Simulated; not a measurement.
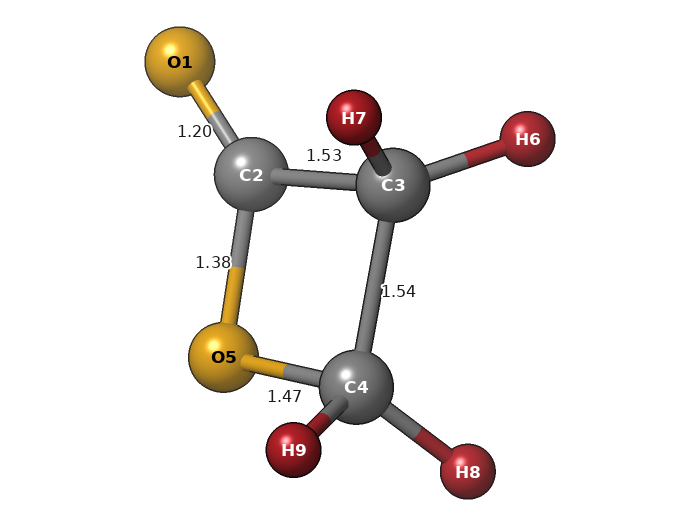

Bond lengths are marked in Å; every bond is drawn as one stick. The computed structure is the end point of a PBE-D4/def2-SVP optimisation. No frequency run is at hand to confirm it as a minimum.

Q: Assign a bond order to each marked bond.

A: O1–C2 double; C2–C3 single; C2–O5 single; C3–C4 single; C4–O5 single.

Q: Write the SMILES.

A: O=C1CCO1

Cost: a run of the calculation behind this (9 atoms in its input) took 6 s (wall time) on 4 threads of Arm Neoverse V1. The host was shared, and the program was a development build.
